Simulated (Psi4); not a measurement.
## Single-point calculation, with input and output: GeH$_{4}$O$_{2}$

The run: single-point calculation of GeH$_{4}$O$_{2}$, SMILES [OH][GeH2][OH]. Method and program: r2SCAN/def2-SVP, RKS, dispersion D4 (Psi4 1.11).

The geometry comes from this level: PBE0-D4/def2-TZVP.

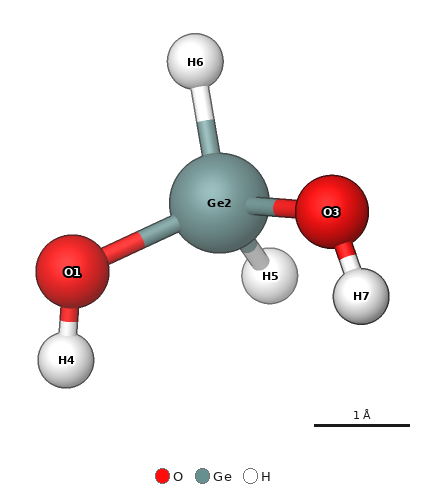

**Figure 1.** The input geometry (ball-and-stick view, seen at an oblique angle; atoms are numbered from 1 in the order of the input). Sticks mark near contacts. Bond lengths as drawn: Ge–H 1.52 to 1.54 Å, Ge–O 1.77 to 1.78 Å and H–O 0.96 Å.

### Key numbers

```csv
quantity,value
outcome,converged
total energy,−2229.428567 hartree
dispersion energy,−0.000808 hartree
basis functions,80
HOMO,−7.18 eV
LUMO,0.42 eV
dipole moment,2.65 D
hardware,"1 thread of AMD EPYC (Zen 3), 192 GiB of memory available, shared host"
wall time,20 s
peak memory,0.95 GiB
```

### The input (geh4o2.in)
```
memory 1.6 GB

molecule mol {
  O     -1.491300    -0.416000    -0.173900
  Ge     0.023500     0.377000     0.305300
  O      1.347400    -0.798900     0.400600
  H     -1.634900    -0.418700    -1.122100
  H      0.363400     1.460500    -0.739100
  H     -0.172500     0.863100     1.737300
  H      1.625600    -1.135200    -0.453800
  symmetry c1
}


e, wfn = energy("r2scan-d4/def2-SVP", return_wfn=True)
print_variables()
```

Command:
```bash
psi4 -n 1 geh4o2.in geh4o2.out
```

### What the program printed
```
Psi4 1.11 release

   => Loading Basis Set <=

    Name: DEF2-SVP
    Role: ORBITAL
    Keyword: BASIS

   => R2SCAN-D4(BJ,EEQ)ATM: Empirical Dispersion <=

        a1 =       0.515592
        a2 =       5.773429
       alp =      16.000000
        s6 =       1.000000
        s8 =       0.601875
        s9 =       1.000000
        ga =       3.000000
        gc =       2.000000
        wf =       6.000000

         ---------------------------------------------------------
                                   SCF
                              RKS Reference
                        1 Threads,   1525 MiB Core
         ---------------------------------------------------------

  ==> Geometry <==

    Molecular point group: c1
    Full point group: C1

    Geometry (in Angstrom), charge = 0, multiplicity = 1:

       Center              X                  Y                   Z               Mass
    ------------   -----------------  -----------------  -----------------  -----------------
         O           -1.487830002685    -0.499787446457    -0.406858202010    15.994914619570
         GE           0.026969997315     0.293212553543     0.072341797990    73.921177761000
         O            1.350869997315    -0.882687446457     0.167641797990    15.994914619570
         H           -1.631430002685    -0.502487446457    -1.355058202010     1.007825032230
         H            0.366869997315     1.376712553543    -0.972058202010     1.007825032230
         H           -0.169030002685     0.779312553543     1.504341797990     1.007825032230
         H            1.629069997315    -1.218987446457    -0.686758202010     1.007825032230

  Running in c1 symmetry.

  Rotational constants: A =      0.52319  B =      0.21391  C =      0.16596 [cm^-1]
  Rotational constants: A =  15684.97755  B =   6412.89927  C =   4975.47637 [MHz]
  Nuclear repulsion =  219.679499594560724

  Charge       = 0
  Multiplicity = 1
  Electrons    = 52
  Nalpha       = 26
  Nbeta        = 26

  ==> Algorithm <==

  SCF Algorithm Type is DF.
  DIIS enabled.
  MOM disabled.
  Fractional occupation disabled.
  Guess Type is SAD.
  Energy threshold   = 1.00e-06
  Density threshold  = 1.00e-06
  Integral threshold = 1.00e-12

  ==> Primary Basis <==

  Basis Set: DEF2-SVP
    Blend: DEF2-SVP
    Number of shells: 36
    Number of basis functions: 80
    Number of Cartesian functions: 85
    Spherical Harmonics?: true
    Max angular momentum: 2

  ==> DFT Potential <==

   => LibXC <=

    Version 7.1.2

   => Composite Functional: R2SCAN-D4BJEEQATM <=

    r2SCAN Meta-GGA XC Functional  (0.1021/acs.jpclett.0c02405)

    Deriv               =              1
    GGA                 =           TRUE
    Meta                =           TRUE

    Exchange Hybrid     =          FALSE
    MP2 Hybrid          =          FALSE

   => Exchange Functionals <=

    1.0000   XC_MGGA_X_R2SCAN

   => Correlation Functionals <=

    1.0000   XC_MGGA_C_R2SCAN

   => LibXC Density Thresholds  <==

    XC_MGGA_C_R2SCAN:  1.00E-15
    XC_MGGA_X_R2SCAN:  1.00E-11

   => Molecular Quadrature <=

    Radial Scheme          =       TREUTLER
    Pruning Scheme         =           NONE
    Nuclear Scheme         =       TREUTLER

    Blocking Scheme        =         OCTREE
    BS radius alpha        =              1
    Pruning alpha          =              1
    Radial Points          =             75
    Spherical Points       =            302
    Total Points           =         152289
    Total Blocks           =           1197
    Max Points             =            256
    Max Functions          =             79
    Weights Tolerance      =       1.00E-15

   => Loading Basis Set <=

    Name: (DEF2-SVP AUX)
    Role: JKFIT
    Keyword: DF_BASIS_SCF

  ==> Integral Setup <==

  DFHelper Memory: AOs need 0.027 GiB; user supplied 0.432 GiB.
  SCF_SUBTYPE=INCORE selected. In-core MEM_DF algorithm will be used.
  Using in-core AOs.

  ==> MemDFJK: Density-Fitted J/K Matrices <==

    J tasked:                   Yes
    K tasked:                    No
    wK tasked:                   No
    Memory [MiB]:               442
    Algorithm:                 Core
    Schwarz Cutoff:           1E-12
    Mask sparsity (%):       0.5000
    Fitting Condition:        1E-10

   => Auxiliary Basis Set <=

  Basis Set: (DEF2-SVP AUX)
    Blend: DEF2-UNIVERSAL-JKFIT
    Number of shells: 134
    Number of basis functions: 492
    Number of Cartesian functions: 637
    Spherical Harmonics?: true
    Max angular momentum: 5

  Cached 100.0% of DFT collocation blocks in 0.686 [GiB].

  Minimum eigenvalue in the overlap matrix is 2.1281281236E-02.
  Reciprocal condition number of the overlap matrix is 5.0650898438E-03.
    Using symmetric orthogonalization.

  ==> Pre-Iterations <==

  SCF Guess: Superposition of Atomic Densities via on-the-fly atomic UHF (no occupation information).

   -------------------------
    Irrep   Nso     Nmo
   -------------------------
     A         80      80
   -------------------------
    Total      80      80
   -------------------------

  ==> Iterations <==

                           Total Energy        Delta E     RMS |[F,P]|

   @DF-RKS iter SAD: -2226.06487893469148   -2.22606e+03   0.00000e+00
   @DF-RKS iter   1: -2227.99079864133228   -1.92592e+00   3.09165e-02 DIIS/ADIIS
   @DF-RKS iter   2: -2224.78440490155708    3.20639e+00   6.58183e-02 DIIS/ADIIS
   @DF-RKS iter   3: -2229.34962347636383   -4.56522e+00   7.37629e-03 DIIS/ADIIS
   @DF-RKS iter   4: -2229.40473916551764   -5.51157e-02   3.10841e-03 DIIS/ADIIS
   @DF-RKS iter   5: -2229.42842538542118   -2.36862e-02   2.78642e-04 DIIS/ADIIS
   @DF-RKS iter   6: -2229.42856016584437   -1.34780e-04   4.36756e-05 DIIS
   @DF-RKS iter   7: -2229.42856644990934   -6.28406e-06   5.84445e-06 DIIS
   @DF-RKS iter   8: -2229.42856652523460   -7.53253e-08   3.73518e-06 DIIS
   @DF-RKS iter   9: -2229.42856655829746   -3.30629e-08   1.00789e-06 DIIS
   @DF-RKS iter  10: -2229.42856656096637   -2.66891e-09   9.89851e-08 DIIS
  Energy and wave function converged.

  ==> Post-Iterations <==

   Electrons on quadrature grid:
      Ntotal   =   51.9999646874 ; deviation = -3.531e-05

    Orbital Energies [Eh]
    ---------------------

    Doubly Occupied:

       1A   -398.124357     2A    -49.590677     3A    -44.093073
       4A    -44.092912     5A    -44.092698     6A    -18.955228
       7A    -18.954106     8A     -6.180766     9A     -4.335054
      10A     -4.334273    11A     -4.332404    12A     -1.153377
      13A     -1.149513    14A     -1.145021    15A     -1.143382
      16A     -1.143281    17A     -0.937307    18A     -0.917737
      19A     -0.539657    20A     -0.451342    21A     -0.414855
      22A     -0.347937    23A     -0.308991    24A     -0.307415
      25A     -0.269626    26A     -0.263855

    Virtual:

      27A      0.015545    28A      0.029560    29A      0.044676
      30A      0.101835    31A      0.117588    32A      0.124747
      33A      0.224432    34A      0.301464    35A      0.359918
      36A      0.373156    37A      0.380511    38A      0.437675
      39A      0.481672    40A      0.500874    41A      0.636706
      42A      0.658197    43A      0.736198    44A      0.807631
      45A      0.812849    46A      0.977047    47A      1.016971
      48A      1.027323    49A      1.065511    50A      1.109913
      51A      1.144242    52A      1.194145    53A      1.356839
      54A      1.444518    55A      1.464332    56A      1.525970
      57A      1.547345    58A      1.638794    59A      1.696560
      60A      1.723410    61A      1.767535    62A      1.888926
      63A      1.960356    64A      2.231159    65A      2.281440
      66A      2.416204    67A      2.423987    68A      2.447645
      69A      2.514982    70A      2.645241    71A      2.694796
      72A      2.822528    73A      2.924271    74A      2.943565
      75A      2.997373    76A      3.000025    77A      3.100476
      78A      3.185491    79A      3.768402    80A      3.777809

    Final Occupation by Irrep:
              A
    DOCC [    26 ]
    NA   [    26 ]
    NB   [    26 ]

  @DF-RKS Final Energy: -2229.42856656096637

   => Energetics <=

    Nuclear Repulsion Energy =            219.6794995945607241
    One-Electron Energy =               -3542.1162252567919495
    Two-Electron Energy =                1190.7327387362079207
    DFT Exchange-Correlation Energy =     -97.7237717651073154
    Empirical Dispersion Energy =          -0.0008078698357304
    VV10 Nonlocal Energy =                  0.0000000000000000
    Total Energy =                      -2229.4285665609663738

Computation Completed

Properties will be evaluated at   0.000000,   0.000000,   0.000000 [a0]

Properties computed using the SCF density matrix

 Multipole Moments:

 ------------------------------------------------------------------------------------
     Multipole            Electronic (a.u.)      Nuclear  (a.u.)        Total (a.u.)
 ------------------------------------------------------------------------------------

 L = 1.  Multiply by 2.5417464519 to convert [e a0] to [Debye]
 Dipole X            :          0.1938250           -0.0702225            0.1236025
 Dipole Y            :          2.6505947           -2.3478850            0.3027097
 Dipole Z            :          1.1050394           -2.0944336           -0.9893942
 Magnitude           :                                                    1.0420228

 ------------------------------------------------------------------------------------

	total time  =         17 seconds =       0.28 minutes

  Variable Map:
  ----------------------------------------------------------------------------
  "CURRENT ENERGY"                                    =>   -2229.428566560966
  "CURRENT REFERENCE ENERGY"                          =>   -2229.428566560966
  "DD SOLVATION ENERGY"                               =>       0.000000000000
  "DFT FUNCTIONAL TOTAL ENERGY"                       =>   -2229.427758691131
  "DFT TOTAL ENERGY"                                  =>   -2229.428566560966
  "DFT VV10 ENERGY"                                   =>       0.000000000000
  "DFT XC ENERGY"                                     =>     -97.723771765107
  "DISPERSION CORRECTION ENERGY"                      =>      -0.000807869836
  "GRID ELECTRONS ALPHA"                              =>      25.999982343692
  "GRID ELECTRONS BETA"                               =>      25.999982343692
  "GRID ELECTRONS TOTAL"                              =>      51.999964687384
  "NUCLEAR REPULSION ENERGY"                          =>     219.679499594561
  "ONE-ELECTRON ENERGY"                               =>   -3542.116225256792
  "PCM POLARIZATION ENERGY"                           =>       0.000000000000
  "PE ENERGY"                                         =>       0.000000000000
  "R2SCAN-D4(BJ,EEQ)ATM DISPERSION CORRECTION ENERGY" =>      -0.000807869836
  "SCF ITERATION ENERGY"                              =>   -2229.428566560966
  "SCF ITERATIONS"                                    =>      10.000000000000
  "SCF TOTAL ENERGY"                                  =>   -2229.428566560966
  "TWO-ELECTRON ENERGY"                               =>    1190.732738736208
  "XC GRID RADIAL POINTS"                             =>      75.000000000000
  "XC GRID SPHERICAL POINTS"                          =>     302.000000000000
  "XC GRID TOTAL POINTS"                              =>  152289.000000000000

  Array Variable Map:
  ----------------------------------------------------------------------------
  "CURRENT DIPOLE"                                    =>       0.123602488949 ... -0.989394189339 1 by 3
  "SCF DIPOLE"                                        =>       0.123602488949 ... -0.989394189339 1 by 3
  "SCF TOTAL ENERGIES"                                =>   -2226.064878934691 ... -2229.428566560966 1 by 11

    Psi4 run time: 0:00:17.17
```

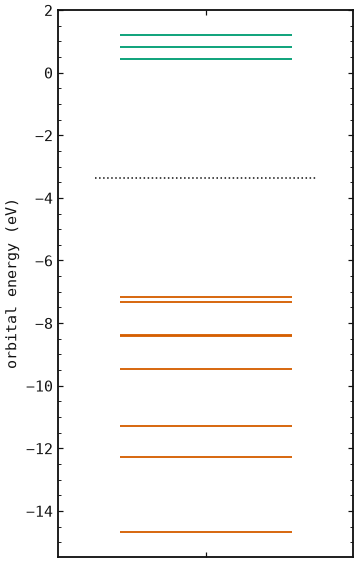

**Figure 2.** Orbital energies near the frontier; the dotted line parts filled from empty levels, and levels within 0.02 eV of each other stand side by side. Highest filled −7.18 eV, lowest empty 0.42 eV, 7.60 eV apart.
